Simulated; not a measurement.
**LaNbO4: single-point calculation**

System: LaNbO4 (I4₁/a, 24 atoms in the cell).
Method: DFT, PBE, plane waves, PAW, Ueff = 5.5 eV on O p, no spin polarisation.

The structure was built on a prototype by a generator; it need not be a known phase. Figures and captions count atoms from 1; the log counts them from 0 in places.

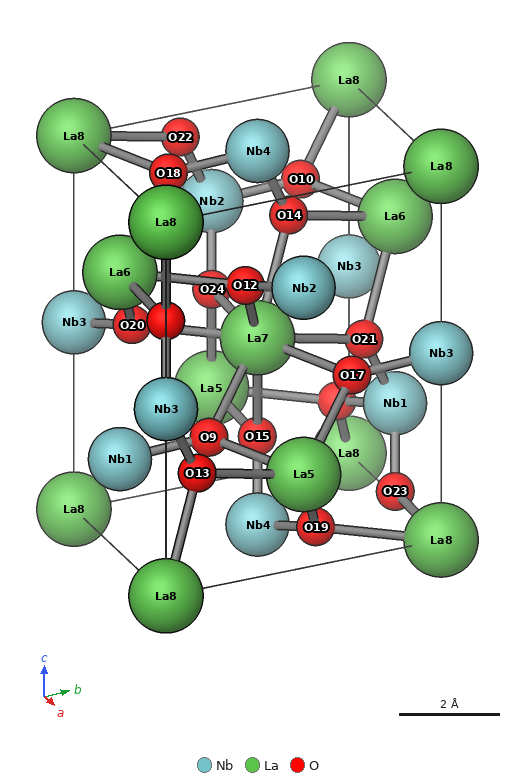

*The structure (ball-and-stick view of the cell of the calculation, seen slightly off an axis; atoms are numbered from 1 in the order of the input). An atom can appear more than once, as a periodic image.*

## Summary

| quantity | value |
| --- | --- |
| outcome | converged |
| space group (tolerance 0.01 Å) | I4₁/a (88) |
| electrons treated | 192 |
| free energy | −52286.1721 eV |
| Fermi energy | 6.827 eV |
| gap on the k-point mesh | 4.89 eV |
| pressure | −0.03 GPa |
| largest force (length of the vector) | 0.004 eV/Å |
| hardware | 8 threads of Arm Neoverse V2, 24 GiB of memory available, shared host |
| wall time | 6.3 s (CPU time 47 s) |
| peak memory | 1.7 GiB |

## Notes

Settings chosen away from the usual ones: scf.eigensolver.kind set to davidson; basis.precision set to f64; scf.occupations.width removed; scf.occupations.method set to tetrahedron_uncorrected (from gaussian).

## Input file
```yaml
crystal:
  lattice:
    - [2.7342518706, -2.7342518706, -5.8767338648]
    - [2.7342518706, -2.7342518706, 5.8767338648]
    - [-5.4685037412, -5.4685037412, 0.0]
  atoms:
    - { symbol: Nb, position: [0.5, 0.0, 0.25] }
    - { symbol: Nb, position: [0.0, 0.5, 0.75] }
    - { symbol: Nb, position: [0.0, 0.0, 0.5] }
    - { symbol: Nb, position: [0.5, 0.5, 1.0] }
    - { symbol: La, position: [1.0, 0.5, 0.25] }
    - { symbol: La, position: [0.5, 1.0, 0.75] }
    - { symbol: La, position: [0.5, 0.5, 0.5] }
    - { symbol: La, position: [0.0, 0.0, 1.0] }
    - { symbol: O, position: [0.6158250944, 0.2849801916, 0.2927792096] }
    - { symbol: O, position: [0.1158250944, 0.7849801916, 0.7927792096] }
    - { symbol: O, position: [0.2150198084, 0.8841749056, 0.2072207904] }
    - { symbol: O, position: [0.7150198084, 0.3841749056, 0.7072207904] }
    - { symbol: O, position: [0.958201661, 0.1273567582, 0.299597357] }
    - { symbol: O, position: [0.458201661, 0.6273567582, 0.799597357] }
    - { symbol: O, position: [0.3726432418, 0.541798339, 0.200402643] }
    - { symbol: O, position: [0.8726432418, 0.041798339, 0.700402643] }
    - { symbol: O, position: [0.8841749056, 0.7150198084, 0.4572207904] }
    - { symbol: O, position: [0.3841749056, 0.2150198084, 0.9572207904] }
    - { symbol: O, position: [0.7849801916, 0.6158250944, 0.0427792096] }
    - { symbol: O, position: [0.2849801916, 0.1158250944, 0.5427792096] }
    - { symbol: O, position: [0.541798339, 0.8726432418, 0.450402643] }
    - { symbol: O, position: [0.041798339, 0.3726432418, 0.950402643] }
    - { symbol: O, position: [0.6273567582, 0.958201661, 0.049597357] }
    - { symbol: O, position: [0.1273567582, 0.458201661, 0.549597357] }
basis:
  ecutwfc: 420
  xc_grid: 2
  precision: f64
kpoints:
  mp_grid: { grid: [2, 2, 2], shift: [0.0, 0.0, 0.0] }
hamiltonian:
  xc: pbe
  hubbard: { sites: [{ species: O, l: p, u_eff: 5.5 }] }
scf:
  occupations: { method: tetrahedron_uncorrected }
  eigensolver: { kind: davidson }
output:
  forces: true
  eigenvalues: true
  stress: true
```

Launched with:
```bash
dft run input.yaml --threads 8 --pin off --max-ram 14336MiB --backend cpu --events-out ev --progress --plain --runs-dir out
```

## What the program printed
```
Nb: projections on atomic orbitals take those of the free atom [Ar 3d10] 4s2 4p6 4d4 5s1, of charge +0.00 (hamiltonian.pseudopotentials.projection_atoms); the dataset's partial waves leave at most 4.9e-6 of an orbital's norm unspanned inside its sphere
La: projections on atomic orbitals take those of the free atom [Kr 4d10] 4f0 5s2 5p6 5d1 6s2, of charge +0.00 (hamiltonian.pseudopotentials.projection_atoms); the dataset's partial waves leave at most 1.9e-5 of an orbital's norm unspanned inside its sphere
O: projections on atomic orbitals take those of the free atom [He] 2s2 2p4, of charge +0.00 (hamiltonian.pseudopotentials.projection_atoms); the dataset's partial waves leave at most 1.9e-8 of an orbital's norm unspanned inside its sphere
band count auto-derived: 125 (N_el = 192.0; filled up to band 96; 120 by the electrons, moments and atoms)
Engine: dft, aarch64-unknown-linux-gnu
Pseudopotentials: kind: paw
Pseudopotential: Nb, paw, valence charge 13, recommended cutoff 420 eV (normal), Nb.paw
Pseudopotential: La, paw, valence charge 11, recommended cutoff 420 eV (normal), La.paw
Pseudopotential: O, paw, valence charge 6, recommended cutoff 420 eV (normal), O.paw
Functional definition: PBE
  parameter kappa = 0.804
  parameter beta = 0.06672455060314922
  exchange = pbe_x(kappa = kappa, mu = beta*pi^2/3)
  correlation = pbe_c(beta = beta)
davidson cushion auto → on  (no smearing: the cushion is to keep the highest requested band from converging to the state above it; the Hubbard manifold alone would not arm it, block headroom 29 ≥ Hubbard manifold empty extent 16; pin scf.eigensolver.cushion to override)
Crystal: 24 atoms, lattice volume = 351.482 Å³
Basis set: ecut = 420 eV, 6907 PW (Γ), exchange–correlation on 96×96×108 points (8 copies of the dense FFT grid, shifted against one another)
Bands: 125, of which v1, the nominal top of the filled ones, is band 96 counted from 1 (95 counted from 0)
Symmetry: 8 space group operations
Space group: I41/a (ITA 88), of the structure as read, at distance tolerance 7.1e-5 Å
k-points: 6 of 8
Non-local potential: Nb, projectors of the file, l = 0: 3, l = 1: 2, l = 2: 2, l = 3: 1
Non-local potential: La, projectors of the file, l = 0: 3, l = 1: 2, l = 2: 2, l = 3: 3
Non-local potential: O, projectors of the file, l = 0: 2, l = 1: 2, l = 2: 1
PAW form: soft (Blöchl's): semilocal exchange-correlation on the pseudo side does not see the compensation charge
PAW one-centre angular grid: Nb, 590 points (default); XC on 64 Gauss nodes
PAW one-centre angular grid: La, 590 points (default); XC on 64 Gauss nodes
PAW one-centre angular grid: O, 110 points (default); XC on 64 Gauss nodes
Initial density: superposition of atomic densities (chi_scale 0.1, normalization cell, long waves of neutral atoms under a Hubbard term (reshape's long-wave potential 0.01 eV rms, cloud 2.73 Å wide))
Initial wavefunctions: pseudopotential atomic-orbital guess
Functional: x = pbe(κ = 0.804, μ = 0.2195149727645171), c = pbe(β = 0.06672455060314922)
iter 1 solved again at ethr=2.18e-2 eV; its pass at ethr=1.00e-1 eV (dr2=4.18e1 eV) is discarded
SCF iter   1: F=—  HF=-52288.172580 eV  |F-HF|=—  |Δ(HF+E_count)|=         —  Δρ=8.26e-2  dr2=4.15e1  ethr=2.18e-2  ⟨swp⟩=2.0  Hψ=3821  notcnv=0
preconditioner: auto → Resta (q_TF=auto, 2.467 Å⁻¹)  ε∞=6.5  [insulator: Δε(μ)=3.678 eV  Ē_g=10.371 eV  n_scr=84 (ndim 8)  ℏωp=24.4 eV  f_vac=0.000  ε∞_Penn≈6.5]
SCF iter   2: F=—  HF=-52285.098179 eV  |F-HF|=—  |Δ(HF+E_count)|=    3.07e0  Δρ=4.03e-2  dr2=6.64e0  ethr=2.16e-2  ⟨swp⟩=3.7  Hψ=1713  notcnv=0
SCF iter   3: F=—  HF=-52286.015240 eV  |F-HF|=—  |Δ(HF+E_count)|=   9.17e-1  Δρ=1.45e-2  dr2=6.92e-1  ethr=3.46e-3  ⟨swp⟩=5.3  Hψ=2357  notcnv=0
SCF iter   4: F=—  HF=-52286.111459 eV  |F-HF|=—  |Δ(HF+E_count)|=   9.62e-2  Δρ=5.25e-3  dr2=1.13e-1  ethr=3.60e-4  ⟨swp⟩=3.3  Hψ=1818  notcnv=0
iter 5 solved again at ethr=4.84e-6 eV; its pass at ethr=5.90e-5 eV (dr2=9.29e-3 eV) is discarded
SCF iter   5: F=—  HF=-52286.160855 eV  |F-HF|=—  |Δ(HF+E_count)|=   4.94e-2  Δρ=1.53e-3  dr2=9.20e-3  ethr=4.84e-6  ⟨swp⟩=4.3  Hψ=3841  notcnv=0
SCF iter   6: F=—  HF=-52286.171295 eV  |F-HF|=—  |Δ(HF+E_count)|=   1.04e-2  Δρ=3.99e-4  dr2=7.21e-4  ethr=4.79e-6  ⟨swp⟩=4.0  Hψ=2034  notcnv=0
SCF iter   7: F=—  HF=-52286.172012 eV  |F-HF|=—  |Δ(HF+E_count)|=   7.17e-4  Δρ=1.65e-4  dr2=8.70e-5  ethr=3.75e-7  ⟨swp⟩=5.0  Hψ=2303  notcnv=0
SCF iter   8: F=—  HF=-52286.172116 eV  |F-HF|=—  |Δ(HF+E_count)|=   1.04e-4  Δρ=1.21e-4  dr2=4.73e-5  ethr=4.53e-8  ⟨swp⟩=4.3  Hψ=2199  notcnv=0  defer=1
SCF iter   9: F=—  HF=-52286.172112 eV  |F-HF|=—  |Δ(HF+E_count)|=   4.49e-6  Δρ=2.89e-5  dr2=2.94e-6  ethr=2.46e-8  ⟨swp⟩=3.2  Hψ=1956  notcnv=0  defer=1
SCF iter  10: F=—  HF=-52286.172113 eV  |F-HF|=—  |Δ(HF+E_count)|=   1.42e-6  Δρ=1.25e-5  dr2=5.24e-7  ethr=1.53e-9  ⟨swp⟩=4.2  Hψ=2224  notcnv=0
SCF iter  11: F=-52286.172114 eV  HF=-52286.172114 eV  |F-HF|=2.95e-9  |Δ(HF+E_count)|=   2.42e-7  Δρ=3.91e-6  dr2=5.03e-8  ethr=2.73e-10  ⟨swp⟩=3.2  Hψ=1893  notcnv=0
SCF 1 converged in 11 iterations: F = -52286.172114 eV  dr2 = 5.03e-8
  Residual-converged pass: ⟨swp⟩=3.0  Hψ=1856  notcnv=0  max |occ|·‖R‖ = 6.1e-6 eV (tolerance 6.7e-6 eV)  dr2=4.55e-8  dr2_onsite=5.79e-9  max |Δocc| = 0.0e0
  greatest PAW one-centre occupation: 0.999 electrons in one spin orbital (limit 2), on the Nb atom at site 3 (counted from 0), in its partial waves of l = 0
```

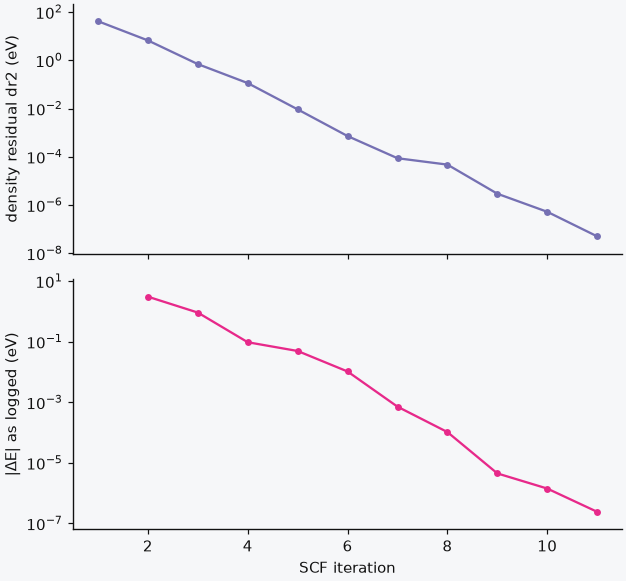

*Convergence of the self-consistent field: density residual dr2 and size of the energy change against the SCF iteration.*

The residual falls at every step.

```
SCF converged after 11 iterations
Free energy (F): -52286.172114 eV
Harris-Foulkes:  -52286.172114 eV  (|F-HF|=2.95e-9)
Internal energy: -52286.172114 eV  (E = F + TS)
E sigma→0 (E₀):  -52286.172114 eV
Fermi energy:    6.827108 eV
--- Per-component energies (eV) ---
  E_band       = -967.444328
  E_kinetic    = 5155.283289
  E_local      = -11223.431354  (includes V_loc(G=0)·N_el)
  E_nonlocal   = 1609.824890
  E_hartree    = 3922.901417
  E_xc         = -2445.200776
  E_vxc        = -2953.039659  (∫ρ·V_xc dr)
  E_hubbard    = 36.746026  (on-site DFT+U / exact-exchange correction)
  E_vhub       = -146.184232  (the Hubbard potential's part of the band-sum identity)
  E_paw        = -36486.984519  (= ΣΔE_a)
  E_vpaw       = -1255.729216  (= ΣTr[D̂ρ^β])
  E_aug_tail   = 0.040154  (compensation charges beyond the density's cutoff)
  E_ewald      = -12855.351241
  E_smearing   = -0.000000  (= −TS)
  E_closure    = 0.000000  (closes the sum)
  Σ components = -52286.172114   (vs F -52286.172114, Δ=0.00e0)
--- Forces (eV/Å), atoms counted from 1 ---
  atom   1  Nb     0.00000000     0.00000000    -0.00021762
  atom   2  Nb     0.00000000     0.00000000    -0.00021762
  atom   3  Nb    -0.00000000    -0.00000000     0.00021762
  atom   4  Nb    -0.00000000    -0.00000000     0.00021762
  atom   5  La     0.00000000    -0.00000000     0.00006408
  atom   6  La     0.00000000    -0.00000000     0.00006408
  atom   7  La    -0.00000000     0.00000000    -0.00006408
  atom   8  La    -0.00000000     0.00000000    -0.00006408
  atom   9  O     -0.00089530     0.00270634    -0.00265517
  atom  10  O     -0.00089530     0.00270634    -0.00265517
  atom  11  O      0.00089530    -0.00270634    -0.00265517
  atom  12  O      0.00089530    -0.00270634    -0.00265517
  atom  13  O     -0.00307429    -0.00121786    -0.00264165
  atom  14  O     -0.00307429    -0.00121786    -0.00264165
  atom  15  O      0.00307429     0.00121786    -0.00264165
  atom  16  O      0.00307429     0.00121786    -0.00264165
  atom  17  O      0.00089530    -0.00270634     0.00265517
  atom  18  O      0.00089530    -0.00270634     0.00265517
  atom  19  O     -0.00089530     0.00270634     0.00265517
  atom  20  O     -0.00089530     0.00270634     0.00265517
  atom  21  O      0.00307429     0.00121786     0.00264165
  atom  22  O      0.00307429     0.00121786     0.00264165
  atom  23  O     -0.00307429    -0.00121786     0.00264165
  atom  24  O     -0.00307429    -0.00121786     0.00264165
  max |Σ_I F_I| component: 1.56e-17 eV/Å
--- Stress (GPa, compression-positive) ---
       -0.032254      -0.003341       0.000000
       -0.003341      -0.036375       0.000000
        0.000000       0.000000      -0.031608
  P = ⅓ Tr σ = -0.0334 GPa (-0.334 kbar)
--- Band table (eV; the first three rows and the last of 6) ---
  k-point 0: bands = ["-46.7282", "-46.7262", "-46.7262", "-46.7258", "-22.9363", "-22.9363", "-22.9358", "-22.9358", "-22.9302", "-22.9302", "-22.9230", "-22.9230", "-22.9181", "-22.8943", "-22.8943", "-22.8818", "-22.0772", "-22.0419", "-22.0419", "-22.0094", "-8.1505", "-7.9792", "-7.9792", "-7.8141", "-7.8141", "-7.7650", "-7.6434", "-7.6433", "-7.5211", "-7.5211", "-7.2901", "-7.2901", "-7.2615", "-7.2053", "-7.2053", "-7.0541", "-5.4620", "-5.4620", "-5.4563", "-5.1760", "-5.1760", "-5.0934", "-5.0934", "-4.9328", "-4.9328", "-4.7766", "-4.6785", "-4.6785", "3.4737", "3.7182", "3.7184", "3.7422", "3.7422", "3.7796", "3.8956", "4.0588", "4.0588", "4.1872", "4.1872", "4.3565", "4.4373", "4.4623", "4.4623", "4.6416", "4.8326", "4.8326", "4.8386", "4.9917", "4.9919", "5.0282", "5.0282", "5.0862", "5.3215", "5.3215", "5.3695", "5.3696", "5.5242", "5.5242", "5.5414", "5.7724", "5.8156", "5.8160", "5.8196", "5.8196", "6.0806", "6.0810", "6.1197", "6.1197", "6.3898", "6.4081", "6.4081", "6.4899", "6.5625", "6.5625", "6.8100", "6.8103", "11.7165", "11.7165", "11.8653", "11.9370", "12.1139", "12.1139", "12.1593", "12.1884", "12.5473", "12.5473", "12.5729", "12.5729", "12.6015", "12.6015", "12.6288", "12.6288", "12.6315", "12.7097", "12.7097", "12.7200", "12.7442", "12.7442", "12.7578", "12.7578", "12.7909", "12.8143", "12.8143", "12.8443", "12.8443"]
  k-point 1: bands = ["-46.7282", "-46.7282", "-46.7248", "-46.7248", "-22.9368", "-22.9368", "-22.9339", "-22.9339", "-22.9317", "-22.9317", "-22.9269", "-22.9269", "-22.9070", "-22.9070", "-22.8846", "-22.8846", "-22.0625", "-22.0625", "-22.0195", "-22.0195", "-8.1133", "-8.1133", "-8.0917", "-8.0917", "-7.8047", "-7.8047", "-7.6146", "-7.6146", "-7.5397", "-7.5397", "-7.2151", "-7.2151", "-7.1300", "-7.1300", "-6.9634", "-6.9634", "-5.5486", "-5.5486", "-5.1918", "-5.1918", "-5.1516", "-5.1516", "-5.0368", "-5.0368", "-4.9705", "-4.9705", "-4.6333", "-4.6333", "3.5687", "3.5687", "3.6232", "3.6232", "3.8853", "3.8853", "4.0662", "4.0662", "4.1952", "4.1952", "4.2840", "4.2840", "4.4415", "4.4415", "4.5482", "4.5482", "4.6344", "4.6344", "4.6850", "4.6850", "5.0172", "5.0172", "5.1288", "5.1288", "5.1452", "5.1452", "5.5001", "5.5001", "5.5212", "5.5212", "5.7412", "5.7412", "5.7861", "5.7861", "5.9613", "5.9613", "5.9925", "5.9925", "6.2095", "6.2095", "6.4247", "6.4247", "6.4339", "6.4339", "6.6701", "6.6701", "6.6959", "6.6959", "11.7910", "11.7910", "11.8583", "11.8583", "12.1759", "12.1759", "12.2117", "12.2117", "12.5519", "12.5519", "12.5666", "12.5666", "12.6359", "12.6359", "12.6586", "12.6586", "12.6780", "12.6780", "12.7348", "12.7348", "12.7368", "12.7368", "12.7604", "12.7604", "12.7753", "12.7753", "12.7945", "12.7945", "12.8517"]
  k-point 2: bands = ["-46.7275", "-46.7275", "-46.7242", "-46.7242", "-22.9387", "-22.9387", "-22.9360", "-22.9360", "-22.9288", "-22.9288", "-22.9246", "-22.9246", "-22.9046", "-22.9046", "-22.8885", "-22.8885", "-22.0556", "-22.0556", "-22.0253", "-22.0253", "-8.1967", "-8.1967", "-8.0856", "-8.0856", "-7.8776", "-7.8776", "-7.4941", "-7.4941", "-7.4085", "-7.4085", "-7.2385", "-7.2385", "-7.1478", "-7.1478", "-6.9493", "-6.9493", "-5.5642", "-5.5642", "-5.3606", "-5.3606", "-5.2397", "-5.2397", "-4.9389", "-4.9389", "-4.8283", "-4.8283", "-4.6774", "-4.6774", "3.5508", "3.5508", "3.7515", "3.7515", "3.9110", "3.9110", "3.9480", "3.9480", "4.0883", "4.0883", "4.3028", "4.3028", "4.4005", "4.4005", "4.5252", "4.5252", "4.6930", "4.6930", "4.8471", "4.8471", "4.8845", "4.8845", "5.0450", "5.0450", "5.3060", "5.3060", "5.3970", "5.3970", "5.5445", "5.5445", "5.6538", "5.6538", "5.8532", "5.8532", "5.9866", "5.9866", "6.0362", "6.0362", "6.1901", "6.1901", "6.4436", "6.4436", "6.4534", "6.4534", "6.6595", "6.6595", "6.7274", "6.7274", "11.7824", "11.7824", "11.8958", "11.8958", "12.1252", "12.1252", "12.1697", "12.1697", "12.4892", "12.4892", "12.5702", "12.5702", "12.6302", "12.6302", "12.6648", "12.6648", "12.6744", "12.6744", "12.7036", "12.7036", "12.7342", "12.7342", "12.7510", "12.7510", "12.7681", "12.7681", "12.8116", "12.8116", "12.8474"]
  k-point 5: bands = ["-46.7268", "-46.7268", "-46.7237", "-46.7237", "-22.9389", "-22.9389", "-22.9389", "-22.9389", "-22.9252", "-22.9252", "-22.9239", "-22.9239", "-22.8977", "-22.8977", "-22.8970", "-22.8970", "-22.0404", "-22.0404", "-22.0397", "-22.0397", "-8.1980", "-8.1980", "-8.1961", "-8.1961", "-7.7937", "-7.7937", "-7.5746", "-7.5746", "-7.2693", "-7.2693", "-7.1653", "-7.1653", "-7.1539", "-7.1539", "-6.9573", "-6.9573", "-5.6589", "-5.6589", "-5.4824", "-5.4824", "-5.1394", "-5.1394", "-4.9496", "-4.9496", "-4.7875", "-4.7875", "-4.6836", "-4.6836", "3.6083", "3.6083", "3.7095", "3.7095", "3.7975", "3.7975", "3.9961", "3.9961", "4.1968", "4.1968", "4.2640", "4.2640", "4.3577", "4.3577", "4.5268", "4.5268", "4.6595", "4.6595", "4.8325", "4.8325", "4.9823", "4.9823", "5.1130", "5.1130", "5.3462", "5.3462", "5.3585", "5.3585", "5.4976", "5.4976", "5.5210", "5.5210", "5.7335", "5.7335", "6.0289", "6.0289", "6.0796", "6.0796", "6.1870", "6.1870", "6.5166", "6.5166", "6.5194", "6.5194", "6.6770", "6.6770", "6.7463", "6.7463", "11.8037", "11.8037", "11.8973", "11.8973", "12.0825", "12.0825", "12.0907", "12.0907", "12.4867", "12.4867", "12.5726", "12.5726", "12.6224", "12.6224", "12.6504", "12.6504", "12.6770", "12.6770", "12.6926", "12.6926", "12.7380", "12.7380", "12.7418", "12.7418", "12.7622", "12.7622", "12.7852", "12.7852", "12.8353"]
Occupation matrices written to [file]
```

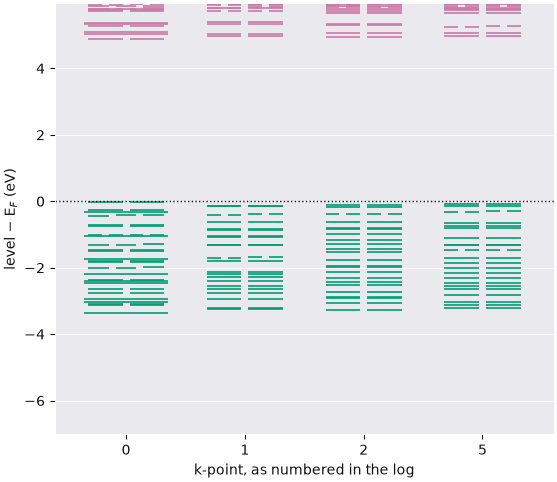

*Kohn–Sham levels near the Fermi level (dotted) at the few k-points that the log prints; levels within 0.02 eV of each other stand side by side.*

Among these points the highest filled and lowest empty levels are 4.91 eV apart; the gap on the full mesh, 4.89 eV, has an edge at a point that isn't printed.
